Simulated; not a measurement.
# GeH (hydrogen-terminated (001) film, symmetric dihydride, 4 layers): the gap up the ladder of methods

Aim: the gap of GeH (hydrogen-terminated (001) film, symmetric dihydride, 4 layers) at several levels of theory on one structure, with the time that each takes.

Method: density functionals, hybrids and G0W0, plane waves, PAW.

### 1. The structure

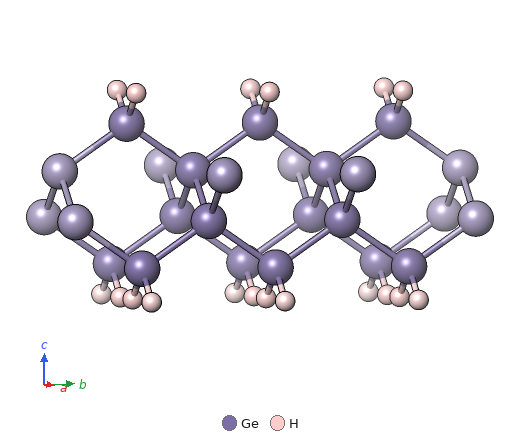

Start, viewed from the side, with the c axis up; germanium purple, hydrogen pink. 1×2×1 cells are drawn. Some periodic images of atoms are drawn too.

The cell holds 8 atoms: 4 Ge and 4 H. Its edges and angles: a = 4.001 Å, b = 4.001 Å, c = 35.300 Å, α = 90.0°, β = 90.0°, γ = 90.0°. It derives from Ge. Vacuum lies along c.

Structure file:

```cif
data_structure
_symmetry_space_group_name_H-M 'P 1'
_symmetry_Int_Tables_number 1
_cell_length_a 4.0008
_cell_length_b 4.0008
_cell_length_c 35.3000
_cell_angle_alpha 90.000
_cell_angle_beta 90.000
_cell_angle_gamma 90.000
_cell_volume 565.03
loop_
_atom_site_label
_atom_site_type_symbol
_atom_site_fract_x
_atom_site_fract_y
_atom_site_fract_z
_atom_site_occupancy
Ge1 Ge 0.00000 0.00000 0.44103 1
Ge2 Ge 0.00000 0.50000 0.48007 1
Ge3 Ge 0.50000 0.50000 0.51993 1
Ge4 Ge 0.50000 0.00000 0.55897 1
H5 H 0.30430 0.00000 0.41452 1
H6 H 0.69570 0.00000 0.41452 1
H7 H 0.19570 0.00000 0.58548 1
H8 H 0.80430 0.00000 0.58548 1
```

The structure was relaxed with PBEsol (ions only). The runs that relaxed it are not among those shown. The Coulomb interaction is cut off across the vacuum.

The logs state that the PAW files were generated under PBE.

### 2. PBEsol on the 6×6×1 mesh

Levels along a band path and on the mesh show where this functional puts the band edges.

This step: DFT, PBEsol, plane waves, PAW; PAW set soft_1.

File input.yaml:

```yaml
crystal:
  lattice:
    - [4.000810168, 0.0, 0.0]
    - [0.0, 4.000810168, 0.0]
    - [0.0, 0.0, 35.3]
  atoms:
    - { symbol: Ge, position: [0.0, 0.0, 0.4410317727] }
    - { symbol: Ge, position: [1.0, 0.5, 0.4800650384] }
    - { symbol: Ge, position: [0.5, 0.5, 0.5199349616] }
    - { symbol: Ge, position: [0.5, 1.0, 0.5589682273] }
    - { symbol: H, position: [0.3043042595, 1.0, 0.4145219567] }
    - { symbol: H, position: [0.6956957405, 1.0, 0.4145219567] }
    - { symbol: H, position: [0.1956957405, 1.0, 0.5854780433] }
    - { symbol: H, position: [0.8043042595, 0.0, 0.5854780433] }
  periodic: [true, true, false]
kpoints:
  mp_grid: { grid: [6, 6, 1] }
  band_path:
    path: [[0, 0, 0], [0.5, 0, 0], [0.5, 0.5, 0], [0, 0.5, 0], [0, 0, 0]]
    npoints: 10
hamiltonian:
  xc: pbesol
  pseudopotentials: { kind: paw, paw: { folder: soft_1 }, xc_functional: pbe }
scf:
  occupations: { method: fermi_dirac, width: 0.02 }
  n_extra_bands: 6
output:
  eigenvalues: true
  write_density: true
  write_potential: true
  elf: true
  volumetric_format: npy
```

Command:

```sh
$ dft run input.yaml --threads 3 --pin off --max-ram 92160MiB --backend cuda --events-out ev --progress --plain --runs-dir out --devices 1 --max-vram 13GiB
```

Numbers of over 12 decimals in the logs are rounded to 6 here.

Log:

```text
scf.n_extra_bands = 6 over 30 filled bands (N_el = 60.0): the run solves 36 bands
GPUs: using 1 of 1 available (devices: 1).
Engine: dft, x86_64-unknown-linux-gnu
Pseudopotentials: kind: paw
Pseudopotential: Ge, paw, valence charge 14, recommended cutoff 420 eV (normal), soft_1/Ge.paw
Pseudopotential: H, paw, valence charge 1, recommended cutoff 420 eV (normal), soft_1/H.paw
Functional definition: PBEsol
  exchange = pbesol_x
  correlation = pbesol_c
device memory: the entry about to start is reckoned to put 6.2 GiB on a device that reports 59.8 GiB free (of which the cap on the GPU budget leaves the run 13.0 GiB)
GPU FFT provider: cuFFT
GPU libraries: cuBLAS 13.8.2, cuFFT 12.4.0, cuSOLVER 12.3.4
Crystal: 8 atoms, lattice volume = 565.029 Å³
Basis set: ecut = 420 eV, 11037 PW (Γ)
Bands: 36, of which v1, the nominal top of the filled ones, is band 30 counted from 1 (29 counted from 0)
Symmetry: 8 space group operations
Space group: Pmma (ITA 51), of the structure as read, at distance tolerance 8.3e-5 Å
k-points: 16 of 36
Non-local potential: Ge, projectors of the file, l = 0: 2, l = 1: 2, l = 2: 3, l = 3: 1
Non-local potential: H, projectors of the file, l = 0: 2, l = 1: 1
PAW form: soft (Blöchl's): semilocal exchange-correlation on the pseudo side does not see the compensation charge
PAW frozen core: Ge, regenerated for the run's functional, and the local potential with it (the file was generated under x = pbe(κ = 0.804, μ = 0.219515), c = pbe(β = 0.066725))
PAW one-centre angular grid: Ge, 590 points (default); XC on 64 Gauss nodes
PAW one-centre angular grid: H, 110 points (default); XC on 64 Gauss nodes
Initial density: superposition of atomic densities (neutral atoms: chi_scale 0, normalization atom)
Initial wavefunctions: pseudopotential atomic-orbital guess
GPU buffer pool allocated for 174960 grid points (all kernels)
GPU transforms: local potential and band sums: pruned to the plane-wave sphere, on 27×27×240
Functional: x = pbesol(κ = 0.804, μ = 0.123457), c = pbesol(β = 0.046)
SCF iter   1: F=—  HF=-17076.308138 eV  |F-HF|=—  |Δ(HF+E_count)|=         —  Δρ=2.63e-2  dr2=3.35e0  ethr=3.10e-3  ⟨swp⟩=11.9  Hψ=3061  notcnv=0
preconditioner: auto → Resta (q_TF=auto, 1.877 Å⁻¹)  ε∞=1.3  [insulator: Δε(μ)=1.919 eV  Ē_g=21.502 eV  σ=0.020 eV  W_gap=1.00  n_scr=64 (ndim 8)  ℏωp=12.1 eV  f_vac=0.746  D(μ)=0.00/eV (n_scr^D=0)  ε∞_Penn≈1.3  vacuum switching on, ρ_ref=3.4e-2 e/Å³]
SCF iter   2: F=—  HF=-17075.468906 eV  |F-HF|=—  |Δ(HF+E_count)|=   8.39e-1  Δρ=1.07e-2  dr2=6.28e-1  ethr=3.10e-3  ⟨swp⟩=3.0  Hψ=955  notcnv=0  defer=27
SCF iter   3: F=—  HF=-17075.391381 eV  |F-HF|=—  |Δ(HF+E_count)|=   7.75e-2  Δρ=3.52e-3  dr2=3.54e-1  ethr=1.05e-3  ⟨swp⟩=4.5  Hψ=957  notcnv=0  defer=28
SCF iter   4: F=—  HF=-17075.307955 eV  |F-HF|=—  |Δ(HF+E_count)|=   8.34e-2  Δρ=1.00e-3  dr2=2.86e-3  ethr=5.90e-4  ⟨swp⟩=3.8  Hψ=948  notcnv=0  defer=27
SCF iter   5: F=—  HF=-17075.307882 eV  |F-HF|=—  |Δ(HF+E_count)|=   7.29e-5  Δρ=2.00e-4  dr2=1.78e-4  ethr=4.77e-6  ⟨swp⟩=3.7  Hψ=1189  notcnv=0  defer=26
SCF iter   6: F=—  HF=-17075.307929 eV  |F-HF|=—  |Δ(HF+E_count)|=   4.78e-5  Δρ=3.89e-5  dr2=6.41e-6  ethr=2.96e-7  ⟨swp⟩=2.1  Hψ=1031  notcnv=0  defer=26
SCF iter   7: F=—  HF=-17075.308104 eV  |F-HF|=—  |Δ(HF+E_count)|=   1.74e-4  Δρ=1.26e-5  dr2=5.84e-7  ethr=1.07e-8  ⟨swp⟩=2.9  Hψ=1140  notcnv=0  defer=26
SCF iter   8: F=-17075.308104 eV  HF=-17075.308104 eV  |F-HF|=1.12e-8  |Δ(HF+E_count)|=   3.50e-7  Δρ=3.18e-6  dr2=4.17e-8  ethr=1.67e-10  ⟨swp⟩=14.6  Hψ=2822  notcnv=0
SCF 1 converged in 8 iterations: F = -17075.308104 eV  dr2 = 4.17e-8
[...]
device memory: the entry about to start is reckoned to put 4.3 GiB on a device that reports 60.0 GiB free (of which the cap on the GPU budget leaves the run 13.0 GiB)
NSCF: frozen V_eff on 41 k-points
WARN: The output density's exchange-correlation potential varies sharply where the density is thin. Do not read a vacuum level from v_tot or v_xc, or from such a field of the output density. On a cell that repeats whose density bears no net charge and no dipole along the vacuum's axis use v_es (v_loc + v_h of the components); under efield.dipole_correction with no amplitude use v_es + v_field, which holds any externa [...]
SCF converged after 8 iterations
Free energy (F): -17075.308104 eV
Harris-Foulkes:  -17075.308104 eV  (|F-HF|=1.12e-8)
Internal energy: -17075.308104 eV  (E = F + TS)
E sigma→0 (E₀):  -17075.308104 eV
Fermi energy:    -4.115301 eV
--- Per-component energies (eV) ---
  E_band       = -1343.303173
  E_kinetic    = 424.682784
  E_local      = -148434.597817  (includes V_loc(G=0)·N_el)
  E_nonlocal   = 883.436222
  E_hartree    = 73631.886192
  E_xc         = -318.191501
  E_vxc        = -304.685773  (∫ρ·V_xc dr)
  E_paw        = -7895.337474  (= ΣΔE_a)
  E_vpaw       = -1175.911239  (= ΣTr[D̂ρ^β])
  E_aug_tail   = -0.003657  (compensation charges beyond the density's cutoff)
  E_ewald      = 64629.145395
  E_core_change = 3.671751  (= ΣΔE_core)
  E_smearing   = -0.000000  (= −TS)
  E_closure    = -0.000000  (closes the sum)
  Σ components = -17075.308104   (vs F -17075.308104, Δ=0.00e0)
--- Band table (eV; the first three rows and the last of 16) ---
  k-point 0: bands = [... 26 lower, -6.6281, -6.5425, -5.0808, -5.0699, -3.1786, -3.0232, -2.7931, -0.7618 (-0.7618°), ... 2 higher]
  k-point 1: bands = [... 26 lower, -6.5865, -6.4833, -6.2097, -5.1309, -2.9559, -1.7910, -1.4367 (-1.4367°), -1.2561 (-1.2561°), ... 2 higher]
  k-point 2: bands = [... 26 lower, -6.7070, -6.5037, -6.4379, -5.3433, -2.9699, -2.3133, -0.9269 (-0.9269°), -0.2062 (-0.2062°), ... 2 higher]
  k-point 15: bands = [... 26 lower, -7.5359, -7.5359, -7.4758, -7.4758, -2.1141, -2.1141, -1.8951, -1.8951, ... 2 higher]
  ° read free of the cell's end (the report's vacuum.weakly_bound_levels)
```

Wall time 19 s (1 × NVIDIA H100 80GB HBM3 (shared by 6 runs) with 3 threads of AMD EPYC 7R13 (Zen 3), shared host); peak memory 1.1 GiB.

In the SCF lines HF is the Harris–Foulkes energy and dr2 the Hartree energy of the density residual, in eV; the loop may stop once dr2 is under the threshold and the program's other checks hold. Hψ counts applications of the Hamiltonian.

This step gave:

| Quantity | Value |
| --- | --- |
| filled bands | 30 |
| gap | 1.891 eV |
| valence top at | Γ |
| conduction bottom at | Γ |
| least direct gap | 1.891 eV |
| cell height | 35.30 Å |
| thickness between outer atoms | 6.035 Å |
| ionisation potential (top face) | 5.070 eV |
| electron affinity (top face) | 3.179 eV |

Over mesh and path the gap is 1.891 eV, direct, at k = Γ. The program's warnings for this run: xc potential rough in thin density.

### 3. PBEsol+SOC on the 6×6×1 mesh

This run has two-component orbitals with spin-orbit coupling.

This step: DFT, PBEsol with spin-orbit coupling, plane waves, PAW; PAW set soft_1.

input.yaml, as its differences from that of step 2:

```diff
@@ -18,15 +18,14 @@
   band_path:
-    path: [[0, 0, 0], [0.5, 0, 0], [0.5, 0.5, 0], [0, 0.5, 0], [0, 0, 0]]
-    npoints: 10
+    path: [[0.0, 0.0, 0.0], [0.5, 0.0, 0.0], [0.5, 0.5, 0.0], [0.0, 0.5, 0.0]]
+    npoints: 1
 hamiltonian:
   xc: pbesol
-  pseudopotentials: { kind: paw, paw: { folder: soft_1 }, xc_functional: pbe }
+  pseudopotentials: { kind: paw_fr, paw: { folder: soft_1 }, xc_functional: pbe }
 scf:
-  occupations: { method: fermi_dirac, width: 0.02 }
-  n_extra_bands: 6
+  occupations: { method: fixed }
+  n_extra_bands: 12
+magnetization:
+  noncollinear: true
+  spin_orbit: true
 output:
   eigenvalues: true
-  write_density: true
-  write_potential: true
-  elf: true
-  volumetric_format: npy
```

Log:

```text
[...]
GPUs: using 1 of 1 available (devices: 1).
[...]
non-collinear run that drives no moment, with spin-orbit: no starting moment large enough to seed its density (crystal.atoms[].spin), no starting occupations that ask for one, no magnetisation constraint and no magnetic field, so the semilocal B_xc is pinned to zero
[...]
GPU FFT provider: cuFFT
GPU libraries: cuBLAS 13.8.2, cuFFT 12.4.0, cuSOLVER 12.3.4
Crystal: 8 atoms, lattice volume = 565.029 Å³
Basis set: ecut = 420 eV, 11037 PW (Γ)
Bands: 72, of which v1, the nominal top of the filled ones, is band 60 counted from 1 (59 counted from 0)
Symmetry: 8 space group operations + 8 with time reversal
[...]
k-points: 16 of 36
Projection manifold: j_resolved (fully-relativistic pseudo-atomic orbitals)
[...]
GPU buffer pool allocated for 174960 grid points (all kernels)
[...]
site 4: m = (+0.0000, +0.0000, +0.0000) μB, |m| = 0.0000 μB  (R = 0.63 Å)
  site 5: m = (+0.0000, +0.0000, +0.0000) μB, |m| = 0.0000 μB  (R = 0.63 Å)
  site 6: m = (+0.0000, +0.0000, +0.0000) μB, |m| = 0.0000 μB  (R = 0.63 Å)
  site 7: m = (+0.0000, +0.0000, +0.0000) μB, |m| = 0.0000 μB  (R = 0.63 Å)
Free energy (F): -17075.684909 eV
[...]
Internal energy: -17075.684909 eV  (E = F + TS)
E sigma→0 (E₀):  -17075.684909 eV
Fermi energy:    -5.002573 eV
[...]
--- Band table (eV; the first three rows and the last of 16) ---
  k-point 0: bands = [... 56 lower, -5.1448, -5.1448, -5.0026, -5.0026, -3.1761, -3.1761, -3.0213, -3.0213, ... 8 higher]
  k-point 1: bands = [... 56 lower, -6.2059, -6.2059, -5.1266, -5.1266, -2.9549, -2.9549, -1.7918, -1.7918, ... 8 higher]
  k-point 2: bands = [... 56 lower, -6.4206, -6.4206, -5.3403, -5.3403, -2.9690, -2.9690, -2.3119, -2.3119, ... 8 higher]
  k-point 15: bands = [... 56 lower, -7.4696, -7.4696, -7.4696, -7.4696, -2.1137, -2.1137, -2.1137, -2.1137, ... 8 higher]
  ° read free of the cell's end (the report's vacuum.weakly_bound_levels)
[key lines of the parts left out:]
SCF converged after 8 iterations
Magnetization: |M| = 0.0000 μB,  M = (+0.0000, +0.0000, +0.0000) μB
```

Run time: 11 s. Hardware: 1 × NVIDIA H100 80GB HBM3 (shared by 6 runs) with 3 threads; peak memory 1.1 GiB; 15 s of CPU time.

Numbers from this step:

| Item | Value |
| --- | --- |
| gap | 1.827 eV |
| valence top at | Γ |
| conduction bottom at | Γ |
| least direct gap | 1.827 eV |
| cell height | 35.30 Å |
| thickness between outer atoms | 6.035 Å |
| ionisation potential (top face) | 5.003 eV |
| electron affinity (top face) | 3.176 eV |

Over mesh and listed points the gap is 1.827 eV, direct, at k = Γ. PBEsol+SOC against PBEsol: 1.827 − 1.891 = −0.064 eV, with the same mesh, set of files (read in its fully relativistic form for the spin-orbit run) and cutoff, and both edges at the same k points. The spin-orbit run sees mesh and listed points alone, so its gap is an upper bound: the coupling can move an edge off these points, and the change over the zone, its sign included where it is small, is not known.

### 4. HSE06 on the 6×6×1 mesh

HSE06 mixes in a quarter of exact exchange at short range.

This step: DFT, HSE06, plane waves, PAW; PAW set soft_1.

input.yaml, as its differences from that of step 3:

```diff
@@ -21,10 +21,7 @@
 hamiltonian:
-  xc: pbesol
-  pseudopotentials: { kind: paw_fr, paw: { folder: soft_1 }, xc_functional: pbe }
+  xc: hse06
+  pseudopotentials: { kind: paw, paw: { folder: soft_1 } }
 scf:
   occupations: { method: fixed }
-  n_extra_bands: 12
-magnetization:
-  noncollinear: true
-  spin_orbit: true
+  n_extra_bands: 6
 output:
```

Log:

```text
[...]
GPUs: using 1 of 1 available (devices: 1).
[...]
davidson cushion auto → on  (no smearing: the cushion is to keep the highest requested band from converging to the state above it; pin scf.eigensolver.cushion to override)
[...]
GPU FFT provider: cuFFT
GPU libraries: cuBLAS 13.8.2, cuFFT 12.4.0, cuSOLVER 12.3.4
Crystal: 8 atoms, lattice volume = 565.029 Å³
Basis set: ecut = 420 eV, 11037 PW (Γ)
[...]
k-point 0: bands = [... 26 lower, -7.1719, -7.0579, -5.5906, -5.4689, -2.7287, -2.6978, -2.4672, -0.3732, ... 2 higher]
  k-point 1: bands = [... 26 lower, -7.3575, -6.9419, -6.6998, -5.6448, -2.5523, -1.4081, -0.9313, -0.8271, ... 2 higher]
  k-point 2: bands = [... 26 lower, -7.4458, -7.2094, -6.9990, -5.8308, -2.5359, -1.8903, -0.5250, 0.2322, ... 2 higher]
  k-point 15: bands = [... 26 lower, -8.2368, -8.2368, -8.0805, -8.0805, -1.7796, -1.7796, -1.4814, -1.4814, ... 2 higher]
  the weakly bound empty levels are not read free of the cell's end (exact_exchange)
[key lines of the parts left out:]
Free energy (F): -17245.853829 eV
Fermi energy:    -5.468912 eV
```

Run time: 57 s. Hardware: 1 × NVIDIA H100 80GB HBM3 (shared by 6 runs) with 3 threads; peak memory 1.9 GiB.

This step gave:

```
gap                             : 2.699 eV
valence top at                  : Γ
conduction bottom at            : k = (0.333, 0.000, 0.000)
least direct gap                : 2.740 eV
ionisation potential (top face) : 5.469 eV
electron affinity (top face)    : 2.769 eV
exact-exchange fraction         : 0.25
```

Over mesh and listed points the gap is 2.699 eV, from k = Γ to k = (0.333, 0.000, 0.000). The least direct gap found is 2.740 eV, at k = Γ. HSE06 against PBEsol: 2.699 − 1.891 = +0.808 eV. Mesh, set of files and cutoff are the same, but the conduction bottom lies at another k point, so this need not be the shift of one pair of states.

(Continued in part 2 of 2.)

[Paths, hosts, dates, memory and timing lines, banners, echoed tables and standing remarks are left out of the program output.]

[Logs are printed without paths, hosts, clocks, repeated set-up lines and the standing remarks that a program may print on its own settings, such as how far it seeks lower states.]

[Runs of the session that timed out or met a known fault of the program may be left out.]

[Cells called generated may have been cut or substituted from an entry of the Crystallography Open Database or the Materials Project.]

[Hosts, paths, dates, database ids (printed as entryN), source tags and the programs' standing remarks are cut or masked in the printed files.]
